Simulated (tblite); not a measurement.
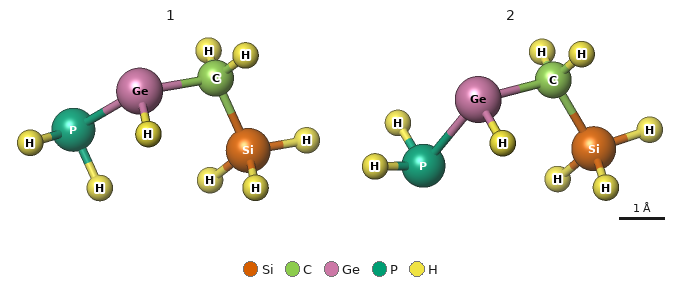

Two geometries of CH8GePSi (multiplicity 2), drawn at one scale. One is the start of a relaxation, the other its converged end. Style: ball-and-stick. Shown at a tilt.

Method: GFN2-xTB geometry optimisation, gas phase in tblite. 

**Which geometry has the lower energy?**

Structure 2 is the relaxed one. An H atom moves most after the best rigid fit: 1.93 Å. By element the largest moves are H 1.93 Å, P 0.92 Å, Ge 0.24 Å, Si 0.15 Å, C 0.08 Å. Some distances before and after: H–P 1.455 → 1.389 Å, C–Ge 1.963 → 2.023 Å, Ge–P 2.294 → 2.341 Å, C–Si 1.858 → 1.900 Å. Bond angles that change, for instance: P–Ge–H 110.2° → 100.0°, C–Ge–H 109.4° → 100.9°, H–C–H 110.1° → 106.9°. Among other motions, groups turn about Ge–P by about 115°. After 110 geometry steps the energy has fallen by 37.4 kJ/mol.

Cost: the GFN2-xTB geometry optimisation behind this (12 atoms in its input) took 0.54 s (wall time) on one thread of Arm Neoverse V2, with a peak memory of 0.18 GiB. The host was shared with other jobs, which can slow a run.
